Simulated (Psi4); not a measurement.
Single-point calculation of O$_{3}$

System: O$_{3}$.
Method: B3LYP/cc-pVTZ, RKS (Psi4 1.11).

The geometry comes from this level: PBE0-D4/def2-TZVP.

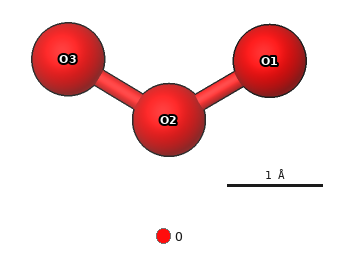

*The input geometry (ball-and-stick view, seen on its broad side; atoms are numbered from 1 in the order of the input).*

Bond lengths as drawn: O–O 1.24 Å.

### Key numbers

| quantity | value |
| --- | --- |
| outcome | converged |
| total energy | −225.498341 hartree |
| basis functions | 90 |
| HOMO | −9.26 eV |
| LUMO | −4.98 eV |
| dipole moment | 0.66 D |
| hardware | 1 thread of Intel Xeon (Granite Rapids), 16 GiB of memory available, shared host |
| wall time | 2.6 s |
| peak memory | 0.37 GiB |

### The input (calc.py)
```python
import psi4

psi4.set_memory('1600 MB')
psi4.set_num_threads(1)
psi4.set_output_file('output.dat', False)

mol = psi4.geometry("""
O      0.848700    -0.535900     0.409500
O     -0.228900    -0.317600    -0.159400
O     -0.619800     0.853500    -0.250100
units angstrom
symmetry c1
""")

psi4.set_options(dict(basis='cc-pVTZ', scf_type='df', scf_initial_accelerator='ediis'))

E = psi4.energy('B3LYP')
print('E =', round(E, 9))
for k, v in sorted(psi4.core.scalar_variables().items()):
    print(f'{k:45s} {v:18.10f}')
```

Launched with:
```bash
python calc.py
```

### What the program printed
```
Psi4 1.11 release

   => Loading Basis Set <=

    Name: CC-PVTZ
    Role: ORBITAL
    Keyword: BASIS

         ---------------------------------------------------------
                                   SCF
                              RKS Reference
                        1 Threads,   1525 MiB Core
         ---------------------------------------------------------

  ==> Geometry <==

    Molecular point group: c1
    Full point group: Cs

    Geometry (in Angstrom), charge = 0, multiplicity = 1:

       Center              X                  Y                   Z               Mass
    ------------   -----------------  -----------------  -----------------  -----------------
         O            0.941013495675    -0.538204748174     0.000000000000    15.994914619570
         O           -0.277369937099    -0.318965904124    -0.000000000000    15.994914619570
         O           -0.663643558576     0.857170652298     0.000000000000    15.994914619570

  Running in c1 symmetry.

  Rotational constants: A =      3.93245  B =      0.46614  C =      0.41674 [cm^-1]
  Rotational constants: A = 117891.98564  B =  13974.45955  C =  12493.52542 [MHz]
  Nuclear repulsion =   70.641648328371076

  Charge       = 0
  Multiplicity = 1
  Electrons    = 24
  Nalpha       = 12
  Nbeta        = 12

  ==> Algorithm <==

  SCF Algorithm Type is DF.
  DIIS enabled.
  MOM disabled.
  Fractional occupation disabled.
  Guess Type is SAD.
  Energy threshold   = 1.00e-06
  Density threshold  = 1.00e-06
  Integral threshold = 1.00e-12

  ==> Primary Basis <==

  Basis Set: CC-PVTZ
    Blend: CC-PVTZ
    Number of shells: 30
    Number of basis functions: 90
    Number of Cartesian functions: 105
    Spherical Harmonics?: true
    Max angular momentum: 3

  ==> DFT Potential <==

   => LibXC <=

    Version 7.1.2

   => Composite Functional: B3LYP <=

    B3LYP Hyb-GGA Exchange-Correlation Functional

    Deriv               =              1
    GGA                 =           TRUE
    Meta                =          FALSE

    Exchange Hybrid     =           TRUE
    MP2 Hybrid          =          FALSE

   => Exchange Functionals <=

    0.0800   Slater exchange
    0.7200         Becke 88

   => Exact (HF) Exchange <=

    0.2000               HF

   => Correlation Functionals <=

    0.1900   Vosko, Wilk & Nusair (VWN5_RPA)
    0.8100   Lee, Yang & Parr

   => LibXC Density Thresholds  <==

    XC_HYB_GGA_XC_B3LYP:  1.00E-15

   => Molecular Quadrature <=

    Radial Scheme          =       TREUTLER
    Pruning Scheme         =           NONE
    Nuclear Scheme         =       TREUTLER

    Blocking Scheme        =         OCTREE
    BS radius alpha        =              1
    Pruning alpha          =              1
    Radial Points          =             75
    Spherical Points       =            302
    Total Points           =          63631
    Total Blocks           =            540
    Max Points             =            256
    Max Functions          =             90
    Weights Tolerance      =       1.00E-15

   => Loading Basis Set <=

    Name: (CC-PVTZ AUX)
    Role: JKFIT
    Keyword: DF_BASIS_SCF

  ==> Integral Setup <==

  DFHelper Memory: AOs need 0.016 GiB; user supplied 0.970 GiB.
  SCF_SUBTYPE=INCORE selected. In-core MEM_DF algorithm will be used.
  Using in-core AOs.

  ==> MemDFJK: Density-Fitted J/K Matrices <==

    J tasked:                   Yes
    K tasked:                   Yes
    wK tasked:                   No
    Memory [MiB]:               993
    Algorithm:                 Core
    Schwarz Cutoff:           1E-12
    Mask sparsity (%):       0.0000
    Fitting Condition:        1E-10

   => Auxiliary Basis Set <=

  Basis Set: (CC-PVTZ AUX)
    Blend: CC-PVTZ-JKFIT
    Number of shells: 75
    Number of basis functions: 237
    Number of Cartesian functions: 288
    Spherical Harmonics?: true
    Max angular momentum: 4

  Cached 100.0% of DFT collocation blocks in 0.148 [GiB].

  Minimum eigenvalue in the overlap matrix is 3.5850535878E-03.
  Reciprocal condition number of the overlap matrix is 8.3008840245E-04.
    Using symmetric orthogonalization.

  ==> Pre-Iterations <==

  SCF Guess: Superposition of Atomic Densities via on-the-fly atomic UHF (no occupation information).

   -------------------------
    Irrep   Nso     Nmo
   -------------------------
     A         90      90
   -------------------------
    Total      90      90
   -------------------------

  ==> Iterations <==

                           Total Energy        Delta E     RMS |[F,P]|

   @DF-RKS iter SAD:  -225.28635770994279   -2.25286e+02   0.00000e+00
   @DF-RKS iter   1:  -225.36147096310566   -7.51133e-02   7.41648e-03 EDIIS/DIIS
   @DF-RKS iter   2:  -224.97667993893225    3.84791e-01   1.45163e-02 EDIIS/DIIS
   @DF-RKS iter   3:  -225.49575601008419   -5.19076e-01   1.05664e-03 EDIIS/DIIS
   @DF-RKS iter   4:  -225.49807173702479   -2.31573e-03   3.18561e-04 EDIIS/DIIS
   @DF-RKS iter   5:  -225.49833620882018   -2.64472e-04   4.53066e-05 DIIS
   @DF-RKS iter   6:  -225.49833990611504   -3.69729e-06   2.06406e-05 DIIS
   @DF-RKS iter   7:  -225.49834014605605   -2.39941e-07   1.86882e-05 DIIS
   @DF-RKS iter   8:  -225.49834122553227   -1.07948e-06   9.56660e-07 DIIS
   @DF-RKS iter   9:  -225.49834122786470   -2.33243e-09   1.44965e-07 DIIS
  Energy and wave function converged.

  ==> Post-Iterations <==

   Electrons on quadrature grid:
      Ntotal   =   24.0000033835 ; deviation = 3.383e-06

    Orbital Energies [Eh]
    ---------------------

    Doubly Occupied:

       1A    -19.436269     2A    -19.246946     3A    -19.246932
       4A     -1.394833     5A     -1.118419     6A     -0.778932
       7A     -0.619205     8A     -0.606228     9A     -0.599392
      10A     -0.370881    11A     -0.353245    12A     -0.340184

    Virtual:

      13A     -0.183183    14A      0.098671    15A      0.185215
      16A      0.440827    17A      0.476008    18A      0.482209
      19A      0.533548    20A      0.558963    21A      0.570828
      22A      0.597972    23A      0.634451    24A      0.687409
      25A      0.687918    26A      1.074139    27A      1.140769
      28A      1.168283    29A      1.173783    30A      1.231594
      31A      1.464484    32A      1.485248    33A      1.520392
      34A      1.540657    35A      1.807487    36A      1.945223
      37A      2.051253    38A      2.087847    39A      2.132735
      40A      2.205798    41A      2.216609    42A      2.425493
      43A      3.328738    44A      3.458030    45A      3.506337
      46A      3.583442    47A      3.604449    48A      3.698248
      49A      3.772101    50A      4.426509    51A      4.462745
      52A      4.473079    53A      4.505829    54A      4.588037
      55A      4.624277    56A      4.669716    57A      4.803232
      58A      4.868022    59A      5.055836    60A      5.057920
      61A      5.071857    62A      5.076441    63A      5.186135
      64A      5.388234    65A      5.440034    66A      5.672147
      67A      5.771913    68A      5.948763    69A      6.004841
      70A      6.049135    71A      6.107357    72A      6.122856
      73A      6.179830    74A      6.247399    75A      6.285616
      76A      6.357290    77A      6.361356    78A      6.388175
      79A      6.494698    80A      6.560287    81A      6.652660
      82A      6.702486    83A      7.015205    84A      7.105085
      85A      7.128099    86A      7.299678    87A      7.695472
      88A      7.696935    89A     10.463136    90A     12.556218

    Final Occupation by Irrep:
              A
    DOCC [    12 ]
    NA   [    12 ]
    NB   [    12 ]

  @DF-RKS Final Energy:  -225.49834122786470

   => Energetics <=

    Nuclear Repulsion Energy =             70.6416483283710761
    One-Electron Energy =                -449.2136121281691885
    Two-Electron Energy =                 173.7446320644042430
    DFT Exchange-Correlation Energy =     -20.6710094924707910
    Empirical Dispersion Energy =           0.0000000000000000
    VV10 Nonlocal Energy =                  0.0000000000000000
    Total Energy =                       -225.4983412278646995

Computation Completed

Properties will be evaluated at   0.000000,   0.000000,   0.000000 [a0]

Properties computed using the SCF density matrix

 Multipole Moments:

 ------------------------------------------------------------------------------------
     Multipole            Electronic (a.u.)      Nuclear  (a.u.)        Total (a.u.)
 ------------------------------------------------------------------------------------

 L = 1.  Multiply by 2.5417464519 to convert [e a0] to [Debye]
 Dipole X            :         -0.1694015            0.0000000           -0.1694015
 Dipole Y            :         -0.1947891            0.0000000           -0.1947891
 Dipole Z            :          0.0000000            0.0000000            0.0000000
 Magnitude           :                                                    0.2581466

 ------------------------------------------------------------------------------------

	total time  =          2 seconds =       0.03 minutes
```

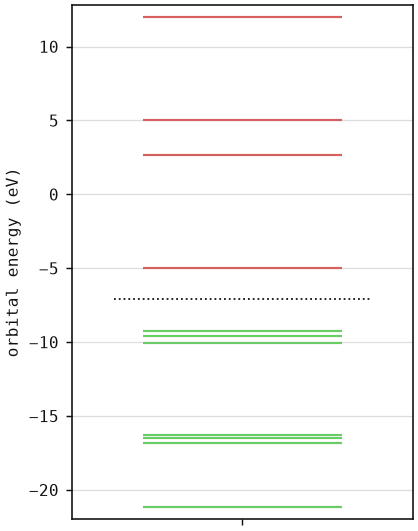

*Orbital energies near the frontier; the dotted line parts filled from empty levels, and levels within 0.02 eV of each other stand side by side.*

Highest filled −9.26 eV, lowest empty −4.98 eV, 4.28 eV apart.
